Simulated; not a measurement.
Run report: C$_{3}$H$_{7}$FOSSi, molecular dynamics (part 3 of 5)

Continued. System: C$_{3}$H$_{7}$FOSSi, SMILES FC([SiH3])C1OCS1. Method: RKS PBE-D4/STO-3G. It belongs to a series of runs on one base structure; here: dynamics from the start.

Geometry of the input (Å):
```
F  -0.8179  -1.6164  1.4575
C  -0.0873  -0.9971  0.4100
Si 1.8157  -1.3129  0.5340
C  -0.4002  0.5691  0.4175
O  -1.8338  0.8668  0.0530
C  -1.4958  1.6557  -1.1792
S  0.3337  1.5469  -0.9766
H  -0.4481  -1.3926  -0.5822
H  2.3604  -0.6079  1.6840
H  2.4705  -0.8377  -0.6756
H  2.0615  -2.7389  0.6834
H  -0.1659  0.9685  1.4430
H  -1.9126  2.6962  -1.1285
H  -1.8929  1.1714  -2.1114
```

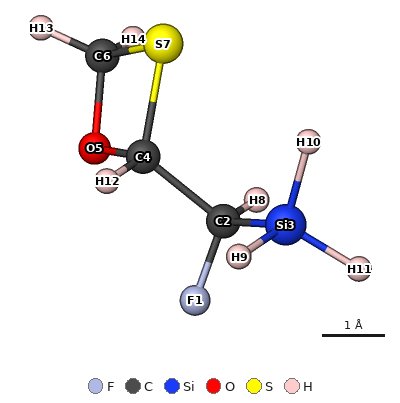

Fig. 1: The geometry at step 44 of the log (ball-and-stick view, seen at a tilt; atoms are numbered from 1 in the order of the input).

## Trajectory as extended XYZ, continued
```
14
Properties=species:S:1:pos:R:3:forces:R:3 step=28 time_fs=14.0 energy=-26365.26754 temperature=472.8
F    -0.7449   -1.6525    1.4595   -0.6637   0.4030  -0.1505
C    -0.1005   -0.9920    0.3757    0.8986  -0.5309   0.1896
Si    1.8124   -1.3705    0.6168   -0.9252  -0.5244   0.0103
C    -0.3894    0.5911    0.3479    0.3352  -1.1992   0.1757
O    -1.8155    0.8685    0.0461   -0.5555  -0.1160   0.4350
C    -1.5690    1.7256   -1.1373    0.8219  -0.9975  -1.0769
S     0.3248    1.5827   -1.0319   -1.2629   0.3291  -0.2920
H    -0.4987   -1.3520   -0.6102    0.1154  -0.4407  -0.0667
H     2.2399   -0.8220    1.9092   -0.0107  -0.0742  -0.3511
H     2.3723   -0.6981   -0.4988    0.9211   0.4910  -0.5802
H     2.1494   -2.8168    0.5302   -0.3126   0.7252   0.1066
H    -0.0910    0.9079    1.3568    0.0224   0.8742   0.8842
H    -2.0541    2.7048   -1.0255    0.1094   1.0929   0.2951
H    -2.0375    1.2941   -2.0851    0.5067  -0.0323   0.4210
14
Properties=species:S:1:pos:R:3:forces:R:3 step=30 time_fs=15.0 energy=-26365.26971 temperature=474.8
F    -0.7408   -1.6526    1.4568   -0.7491   0.2703   0.1150
C    -0.0935   -1.0026    0.3799    0.6207  -0.1214  -0.2858
Si    1.8089   -1.3727    0.6200   -0.6588  -0.9778   0.4946
C    -0.3835    0.5946    0.3467    0.2962  -1.2318   0.7937
O    -1.8232    0.8691    0.0440    0.0060  -0.1999   0.6160
C    -1.5645    1.7281   -1.1363    0.2530  -0.1377  -0.7378
S     0.3216    1.5859   -1.0366   -1.2023   0.2930  -0.2751
H    -0.5115   -1.3554   -0.6055    0.2529  -0.4297   0.0172
H     2.2494   -0.8207    1.9178   -0.1581  -0.2315  -0.4886
H     2.4105   -0.6912   -0.4493    0.9968   0.6684  -0.9464
H     2.1458   -2.8340    0.5151   -0.3648   1.0457   0.1653
H    -0.0574    0.8981    1.3725   -0.2922   0.7810   0.2178
H    -2.0635    2.7235   -1.0142    0.5155   0.4145   0.1959
H    -2.0529    1.3053   -2.0672    0.4842  -0.1431   0.1182
14
Properties=species:S:1:pos:R:3:forces:R:3 step=31 time_fs=15.5 energy=-26365.26223 temperature=470.4
F    -0.7390   -1.6525    1.4555   -0.7884   0.2020   0.2500
C    -0.0899   -1.0080    0.3820    0.4749   0.0777  -0.5183
Si    1.8070   -1.3740    0.6217   -0.4712  -1.0559   0.5678
C    -0.3805    0.5960    0.3463    0.2876  -1.2196   1.1144
O    -1.8271    0.8694    0.0431    0.2749  -0.2359   0.6884
C    -1.5622    1.7293   -1.1360   -0.0025   0.3030  -0.5146
S     0.3200    1.5875   -1.0389   -1.1625   0.2677  -0.2635
H    -0.5170   -1.3587   -0.6032    0.3236  -0.4104   0.0645
H     2.2536   -0.8208    1.9203   -0.2216  -0.2940  -0.5150
H     2.4332   -0.6854   -0.4278    0.9584   0.6705  -0.9912
H     2.1427   -2.8390    0.5081   -0.3720   1.1239   0.1895
H    -0.0415    0.8960    1.3816   -0.4536   0.7102  -0.1402
H    -2.0666    2.7347   -1.0077    0.7104   0.0613   0.1321
H    -2.0588    1.3104   -2.0577    0.4423  -0.2006  -0.0641
14
Properties=species:S:1:pos:R:3:forces:R:3 step=33 time_fs=16.5 energy=-26365.24030 temperature=457.1
F    -0.7355   -1.6524    1.4530   -0.8590   0.0659   0.5160
C    -0.0823   -1.0186    0.3858    0.1883   0.4658  -0.9297
Si    1.8031   -1.3767    0.6251    0.0360  -0.8949   0.3755
C    -0.3743    0.5980    0.3462    0.2422  -1.1791   1.6074
O    -1.8347    0.8698    0.0417    0.7761  -0.2920   0.7988
C    -1.5576    1.7318   -1.1357   -0.3938   1.0263  -0.0449
S     0.3163    1.5909   -1.0437   -1.0682   0.2023  -0.2289
H    -0.5257   -1.3682   -0.5979    0.4519  -0.3539   0.1390
H     2.2604   -0.8232    1.9218   -0.3207  -0.3799  -0.4751
H     2.4852   -0.6691   -0.3917    0.6961   0.4843  -0.8101
H     2.1339   -2.8410    0.4955   -0.3482   1.1102   0.2231
H    -0.0132    0.8969    1.3980   -0.7281   0.5624  -0.7425
H    -2.0673    2.7569   -0.9941    1.0023  -0.5229  -0.0008
H    -2.0676    1.3192   -2.0395    0.3249  -0.2946  -0.4278
14
Properties=species:S:1:pos:R:3:forces:R:3 step=35 time_fs=17.5 energy=-26365.22297 temperature=446.6
F    -0.7325   -1.6523    1.4507   -0.9163  -0.0631   0.7631
C    -0.0745   -1.0289    0.3888   -0.0693   0.8378  -1.2235
Si    1.7993   -1.3798    0.6287    0.6671  -0.3824  -0.1279
C    -0.3679    0.5991    0.3475    0.1214  -1.1401   1.7868
O    -1.8418    0.8701    0.0407    1.2154  -0.3248   0.8680
C    -1.5533    1.7352   -1.1355   -0.6233   1.4068   0.3350
S     0.3123    1.5942   -1.0485   -0.9570   0.1167  -0.1746
H    -0.5301   -1.3811   -0.5914    0.5435  -0.2853   0.1555
H     2.2642   -0.8292    1.9188   -0.3764  -0.4102  -0.3155
H     2.5438   -0.6482   -0.3632    0.2310   0.1130  -0.4028
H     2.1218   -2.8324    0.4850   -0.2750   0.8730   0.2314
H     0.0081    0.9032    1.4074   -0.8945   0.4338  -1.0846
H    -2.0585    2.7742   -0.9804    1.1158  -0.8504  -0.1176
H    -2.0733    1.3252   -2.0253    0.2176  -0.3248  -0.6933
14
Properties=species:S:1:pos:R:3:forces:R:3 step=37 time_fs=18.5 energy=-26365.21417 temperature=441.4
F    -0.7300   -1.6522    1.4488   -0.9564  -0.1770   0.9744
C    -0.0669   -1.0384    0.3909   -0.2792   1.1874  -1.3652
Si    1.7956   -1.3829    0.6322    1.2959   0.3331  -0.7185
C    -0.3614    0.5992    0.3501   -0.0907  -1.1156   1.6075
O    -1.8482    0.8702    0.0402    1.5813  -0.3347   0.9016
C    -1.5495    1.7397   -1.1350   -0.7316   1.3729   0.5094
S     0.3081    1.5976   -1.0533   -0.8297   0.0112  -0.0983
H    -0.5293   -1.3967   -0.5833    0.5818  -0.2160   0.0949
H     2.2644   -0.8392    1.9128   -0.3875  -0.3885  -0.0575
H     2.6046   -0.6263   -0.3386   -0.3119  -0.3074   0.0288
H     2.1071   -2.8156    0.4767   -0.1586   0.4335   0.2097
H     0.0210    0.9137    1.4066   -0.9313   0.3409  -1.1219
H    -2.0391    2.7836   -0.9679    1.0382  -0.8814  -0.1974
H    -2.0769    1.3281   -2.0176    0.1798  -0.2584  -0.7674
14
Properties=species:S:1:pos:R:3:forces:R:3 step=39 time_fs=19.5 energy=-26365.20173 temperature=433.8
F    -0.7279   -1.6522    1.4474   -0.9744  -0.2679   1.1321
C    -0.0594   -1.0471    0.3918   -0.4350   1.5061  -1.3466
Si    1.7925   -1.3860    0.6355    1.8109   1.0936  -1.2216
C    -0.3550    0.5985    0.3540   -0.3930  -1.1184   1.0756
O    -1.8537    0.8701    0.0403    1.8671  -0.3229   0.9009
C    -1.5463    1.7452   -1.1342   -0.7426   0.9193   0.4449
S     0.3036    1.6011   -1.0583   -0.6859  -0.1135  -0.0020
H    -0.5229   -1.4144   -0.5745    0.5613  -0.1521  -0.0378
H     2.2608   -0.8528    1.9063   -0.3620  -0.3280   0.2595
H     2.6625   -0.6073   -0.3137   -0.8050  -0.6615   0.3473
H     2.0909   -2.7948    0.4704   -0.0147  -0.1485   0.1586
H     0.0251    0.9274    1.3953   -0.8357   0.2969  -0.8539
H    -2.0099    2.7848   -0.9572    0.7812  -0.6083  -0.2249
H    -2.0787    1.3287   -2.0171    0.2279  -0.0947  -0.6322
14
Properties=species:S:1:pos:R:3:forces:R:3 step=41 time_fs=20.5 energy=-26365.16655 temperature=411.8
F    -0.7264   -1.6523    1.4465   -0.9653  -0.3294   1.2203
C    -0.0522   -1.0545    0.3917   -0.5446   1.7823  -1.1871
Si    1.7899   -1.3887    0.6384    2.1727   1.7438  -1.5410
C    -0.3488    0.5968    0.3588   -0.7694  -1.1607   0.2415
O    -1.8580    0.8698    0.0409    2.0708  -0.2913   0.8631
C    -1.5436    1.7515   -1.1330   -0.6528   0.1180   0.2044
S     0.2988    1.6045   -1.0632   -0.5248  -0.2557   0.1082
H    -0.5113   -1.4335   -0.5660    0.4896  -0.0939  -0.2143
H     2.2539   -0.8696    1.9023   -0.3181  -0.2522   0.5765
H     2.7128   -0.5946   -0.2855   -1.1686  -0.8897   0.5045
H     2.0745   -2.7753    0.4656    0.1278  -0.7503   0.0895
H     0.0212    0.9441    1.3760   -0.6215   0.3119  -0.3164
H    -1.9733    2.7803   -0.9486    0.3808  -0.0608  -0.1929
H    -2.0783    1.3283   -2.0226    0.3234   0.1280  -0.3563
14
Properties=species:S:1:pos:R:3:forces:R:3 step=43 time_fs=21.5 energy=-26365.10749 temperature=374.8
F    -0.7253   -1.6526    1.4463   -0.9257  -0.3575   1.2279
C    -0.0455   -1.0606    0.3907   -0.6287   1.9977  -0.9349
Si    1.7881   -1.3908    0.6408    2.4032   2.1179  -1.6288
C    -0.3433    0.5942    0.3638   -1.1703  -1.2296  -0.7506
O    -1.8611    0.8693    0.0420    2.1946  -0.2431   0.7839
C    -1.5415    1.7579   -1.1316   -0.4845  -0.8307  -0.0854
S     0.2939    1.6078   -1.0680   -0.3445  -0.4121   0.2228
H    -0.4949   -1.4536   -0.5595    0.3863  -0.0337  -0.3854
H     2.2439   -0.8888    1.9038   -0.2812  -0.1908   0.8201
H     2.7521   -0.5902   -0.2526   -1.3662  -0.9736   0.5032
H     2.0593   -2.7629    0.4617    0.2300  -1.1921   0.0257
H     0.0115    0.9638    1.3537   -0.3369   0.3725   0.3688
H    -1.9330    2.7753   -0.9418   -0.0781   0.6263  -0.1160
H    -2.0748    1.3292   -2.0316    0.4020   0.3490  -0.0512
14
Properties=species:S:1:pos:R:3:forces:R:3 step=44 time_fs=22.0 energy=-26365.07962 temperature=357.4
F    -0.7249   -1.6529    1.4464   -0.8941  -0.3586   1.1999
C    -0.0424   -1.0630    0.3899   -0.6691   2.0748  -0.7950
Si    1.7875   -1.3916    0.6417    2.4799   2.1539  -1.5768
C    -0.3409    0.5926    0.3661   -1.3515  -1.2540  -1.2232
O    -1.8622    0.8690    0.0428    2.2280  -0.2146   0.7279
C    -1.5406    1.7609   -1.1309   -0.3963  -1.2526  -0.2018
S     0.2915    1.6094   -1.0705   -0.2462  -0.4941   0.2785
H    -0.4853   -1.4638   -0.5576    0.3311   0.0011  -0.4506
H     2.2378   -0.8991    1.9073   -0.2729  -0.1739   0.8918
H     2.7669   -0.5915   -0.2343   -1.3969  -0.9604   0.4484
H     2.0525   -2.7608    0.4598    0.2553  -1.2975   0.0043
H     0.0052    0.9749    1.3435   -0.1967   0.4005   0.6925
H    -1.9129    2.7746   -0.9388   -0.2880   0.9354  -0.0750
H    -2.0716    1.3308   -2.0364    0.4173   0.4401   0.0794
14
Properties=species:S:1:pos:R:3:forces:R:3 step=46 time_fs=23.0 energy=-26365.06104 temperature=346.4
F    -0.7246   -1.6534    1.4471   -0.8086  -0.3360   1.0826
C    -0.0364   -1.0666    0.3878   -0.7592   2.1521  -0.5307
Si    1.7869   -1.3926    0.6433    2.5573   1.8760  -1.2696
C    -0.3369    0.5885    0.3699   -1.6060  -1.2072  -1.9139
O    -1.8633    0.8683    0.0446    2.2414  -0.1529   0.5841
C    -1.5390    1.7660   -1.1297   -0.2764  -1.7367  -0.2920
S     0.2864    1.6125   -1.0752   -0.0320  -0.6618   0.3812
H    -0.4637   -1.4841   -0.5570    0.2283   0.0887  -0.5086
H     2.2238   -0.9210    1.9209   -0.2845  -0.1761   0.9032
H     2.7866   -0.6009   -0.1947   -1.3123  -0.8221   0.2399
H     2.0406   -2.7658    0.4561    0.2477  -1.2212  -0.0067
H    -0.0085    1.0001    1.3285    0.0106   0.3803   1.1104
H    -1.8751    2.7805   -0.9334   -0.5864   1.2616  -0.0301
H    -2.0623    1.3372   -2.0452    0.3803   0.5553   0.2502
14
Properties=species:S:1:pos:R:3:forces:R:3 step=48 time_fs=24.0 energy=-26365.10437 temperature=374.4
F    -0.7246   -1.6542    1.4484   -0.6974  -0.2838   0.8930
C    -0.0311   -1.0684    0.3853   -0.8649   2.1146  -0.3273
Si    1.7872   -1.3930    0.6444    2.4950   1.1688  -0.6943
C    -0.3342    0.5835    0.3722   -1.6658  -0.9394  -2.0842
O    -1.8630    0.8675    0.0468    2.1891  -0.0912   0.4034
C    -1.5377    1.7698   -1.1287   -0.2615  -1.5462  -0.1320
S     0.2814    1.6154   -1.0799    0.2016  -0.8279   0.4693
H    -0.4400   -1.5036   -0.5612    0.1453   0.2059  -0.4501
H     2.2069   -0.9446    1.9430   -0.3286  -0.2202   0.7314
H     2.7938   -0.6180   -0.1529   -1.0207  -0.5345  -0.0889
H     2.0311   -2.7824    0.4524    0.1776  -0.8051   0.0219
H    -0.0222    1.0288    1.3240    0.0687   0.1710   1.0566
H    -1.8427    2.7982   -0.9284   -0.6861   1.0252  -0.0693
H    -2.0495    1.3490   -2.0517    0.2478   0.5628   0.2705
14
Properties=species:S:1:pos:R:3:forces:R:3 step=50 time_fs=25.0 energy=-26365.15280 temperature=405.6
F    -0.7250   -1.6550    1.4501   -0.5676  -0.2083   0.6485
C    -0.0265   -1.0686    0.3825   -0.9716   1.9685  -0.1971
Si    1.7884   -1.3929    0.6453    2.2309   0.1808   0.1038
C    -0.3328    0.5777    0.3728   -1.5621  -0.4447  -1.7838
O    -1.8615    0.8666    0.0492    2.0776  -0.0341   0.1971
C    -1.5365    1.7724   -1.1277   -0.2963  -0.7947   0.2441
S     0.2764    1.6181   -1.0844    0.4423  -0.9845   0.5451
H    -0.4148   -1.5211   -0.5697    0.0780   0.3456  -0.2896
H     2.1870   -0.9704    1.9721   -0.3825  -0.2817   0.4136
H     2.7915   -0.6402   -0.1118   -0.5257  -0.1111  -0.5131
H     2.0233   -2.8066    0.4489    0.0813  -0.2074   0.0702
H    -0.0353    1.0591    1.3292    0.0089  -0.2305   0.5874
H    -1.8168    2.8254   -0.9240   -0.6501   0.3353  -0.1712
H    -2.0342    1.3660   -2.0558    0.0369   0.4667   0.1451
14
Properties=species:S:1:pos:R:3:forces:R:3 step=52 time_fs=26.0 energy=-26365.13136 temperature=392.6
F    -0.7256   -1.6560    1.4521   -0.4280  -0.1170   0.3707
C    -0.0226   -1.0672    0.3795   -1.0525   1.7459  -0.1148
Si    1.7903   -1.3929    0.6462    1.7601  -0.8768   1.0086
C    -0.3326    0.5715    0.3720   -1.3869   0.1494  -1.2858
O    -1.8586    0.8658    0.0517    1.9121   0.0177  -0.0204
C    -1.5356    1.7744   -1.1266   -0.3092   0.1375   0.7015
S     0.2715    1.6205   -1.0888    0.6747  -1.1238   0.6144
H    -0.3888   -1.5353   -0.5810    0.0100   0.4854  -0.0773
H     2.1633   -0.9989    2.0051   -0.4160  -0.3297   0.0238
H     2.7841   -0.6635   -0.0757    0.1073   0.3901  -0.9699
H     2.0163   -2.8328    0.4461   -0.0061   0.3874   0.1134
H    -0.0483    1.0872    1.3401   -0.0762  -0.7019  -0.0278
H    -1.7970    2.8558   -0.9213   -0.5800  -0.4643  -0.2666
H    -2.0187    1.3875   -2.0585   -0.2092   0.3000  -0.0697
14
Properties=species:S:1:pos:R:3:forces:R:3 step=54 time_fs=27.0 energy=-26365.04361 temperature=337.8
F    -0.7265   -1.6571    1.4543   -0.2878  -0.0173   0.0809
C    -0.0196   -1.0644    0.3765   -1.0834   1.4919  -0.0391
Si    1.7928   -1.3931    0.6475    1.2062  -1.7700   1.8297
C    -0.3336    0.5655    0.3702   -1.2103   0.6832  -0.8495
O    -1.8547    0.8649    0.0543    1.6960   0.0656  -0.2333
C    -1.5349    1.7765   -1.1250   -0.2971   0.8996   1.0676
S     0.2669    1.6225   -1.0930    0.8873  -1.2396   0.6821
H    -0.3627   -1.5449   -0.5930   -0.0746   0.5960   0.1241
H     2.1357   -1.0306    2.0383   -0.4059  -0.3404  -0.3554
H     2.7778   -0.6831   -0.0488    0.7092   0.8425  -1.3391
H     2.0092   -2.8553    0.4443   -0.0638   0.8470   0.1345
H    -0.0621    1.1087    1.3507   -0.1151  -1.0961  -0.5353
H    -1.7828    2.8819   -0.9210   -0.5342  -1.0781  -0.2984
H    -2.0051    1.4119   -2.0618   -0.4264   0.1155  -0.2688
14
Properties=species:S:1:pos:R:3:forces:R:3 step=56 time_fs=28.0 energy=-26364.97225 temperature=293.3
F    -0.7275   -1.6581    1.4566   -0.1548   0.0847  -0.2025
C    -0.0174   -1.0604    0.3734   -1.0524   1.2484   0.0656
Si    1.7958   -1.3939    0.6494    0.7933  -2.2778   2.3514
C    -0.3355    0.5600    0.3677   -1.0548   1.0502  -0.6073
O    -1.8497    0.8641    0.0567    1.4317   0.1122  -0.4277
C    -1.5345    1.7792   -1.1224   -0.3078   1.3018   1.1921
S     0.2625    1.6242   -1.0970    1.0738  -1.3271   0.7496
H    -0.3374   -1.5488   -0.6039   -0.1828   0.6516   0.2623
H     2.1041   -1.0655    2.0683   -0.3428  -0.3036  -0.6540
H     2.7781   -0.6947   -0.0346    1.0412   1.0801  -1.4707
H     2.0015   -2.8700    0.4438   -0.0853   1.1042   0.1258
H    -0.0769    1.1197    1.3564   -0.0838  -1.3206  -0.8058
H    -1.7738    2.8979   -0.9236   -0.5249  -1.3671  -0.2448
H    -1.9955    1.4375   -2.0677   -0.5507  -0.0371  -0.3339
14
Properties=species:S:1:pos:R:3:forces:R:3 step=57 time_fs=28.5 energy=-26364.96813 temperature=291.0
F    -0.7281   -1.6586    1.4577   -0.0928   0.1353  -0.3374
C    -0.0166   -1.0580    0.3719   -1.0139   1.1397   0.1352
Si    1.7973   -1.3946    0.6506    0.6985  -2.3419   2.4520
C    -0.3368    0.5575    0.3662   -0.9842   1.1545  -0.5729
O    -1.8468    0.8637    0.0578    1.2825   0.1356  -0.5148
C    -1.5344    1.7810   -1.1208   -0.3341   1.3464   1.1381
S     0.2604    1.6249   -1.0989    1.1559  -1.3591   0.7827
H    -0.3253   -1.5485   -0.6084   -0.2451   0.6535   0.2973
H     2.0871   -1.0841    2.0811   -0.2921  -0.2677  -0.7573
H     2.7818   -0.6968   -0.0327    1.0494   1.0811  -1.4157
H     1.9973   -2.8734    0.4440   -0.0827   1.1485   0.1095
H    -0.0847    1.1206    1.3564   -0.0426  -1.3561  -0.8381
H    -1.7711    2.9011   -0.9258   -0.5327  -1.3763  -0.1861
H    -1.9926    1.4502   -2.0718   -0.5662  -0.0934  -0.2926
14
Properties=species:S:1:pos:R:3:forces:R:3 step=59 time_fs=29.5 energy=-26365.02820 temperature=329.9
F    -0.7292   -1.6596    1.4597    0.0200   0.2340  -0.5879
C    -0.0157   -1.0525    0.3689   -0.8970   0.9560   0.3104
Si    1.8007   -1.3966    0.6538    0.7403  -2.0901   2.3252
C    -0.3400    0.5533    0.3630   -0.8527   1.1942  -0.6817
O    -1.8406    0.8630    0.0597    0.9531   0.1839  -0.6659
C    -1.5344    1.7854   -1.1169   -0.4243   1.1267   0.8132
S     0.2565    1.6259   -1.1025    1.2945  -1.3981   0.8464
H    -0.3029   -1.5431   -0.6154   -0.3795   0.6023   0.2919
H     2.0510   -1.1232    2.1012   -0.1591  -0.1664  -0.8527
H     2.7966   -0.6933   -0.0387    0.7530   0.8547  -1.0764
H     1.9884   -2.8722    0.4451   -0.0532   1.0644   0.0525
H    -0.1004    1.1127    1.3506    0.0844  -1.2660  -0.6915
H    -1.7697    2.8978   -0.9314   -0.5708  -1.1237  -0.0125
H    -1.9909    1.4749   -2.0820   -0.5087  -0.1717  -0.0710
14
Properties=species:S:1:pos:R:3:forces:R:3 step=61 time_fs=30.5 energy=-26365.12203 temperature=390.4
F    -0.7303   -1.6605    1.4615    0.1168   0.3289  -0.8083
C    -0.0155   -1.0463    0.3662   -0.7410   0.8115   0.5185
Si    1.8043   -1.3993    0.6577    0.9569  -1.4408   1.8612
C    -0.3439    0.5501    0.3592   -0.7276   1.0206  -1.0117
O    -1.8338    0.8624    0.0613    0.5903   0.2336  -0.7856
C    -1.5347    1.7906   -1.1124   -0.5251   0.5511   0.3004
S     0.2530    1.6266   -1.1060    1.3937  -1.4020   0.9036
H    -0.2842   -1.5320   -0.6197   -0.5142   0.4833   0.1960
H     2.0134   -1.1639    2.1132    0.0026  -0.0366  -0.7902
H     2.8185   -0.6817   -0.0550    0.1942   0.4342  -0.5435
H     1.9791   -2.8608    0.4467    0.0037   0.7578  -0.0369
H    -0.1153    1.0928    1.3383    0.2586  -0.9711  -0.2761
H    -1.7737    2.8840   -0.9371   -0.6367  -0.5424   0.2176
H    -1.9940    1.4981   -2.0927   -0.3720  -0.2280   0.2549
```

Time and hardware: the PBE-D4/STO-3G dynamics run behind this (14 atoms in its input) took 5 min on one thread of Arm Neoverse V1, with a peak memory of 0.078 GiB. Command: `dft run input.yaml --threads 1 --pin off --max-ram 2048MiB --backend cpu --events-out ev --progress --plain --runs-dir out`. The host was shared, so the time is rough. The program was a development build.
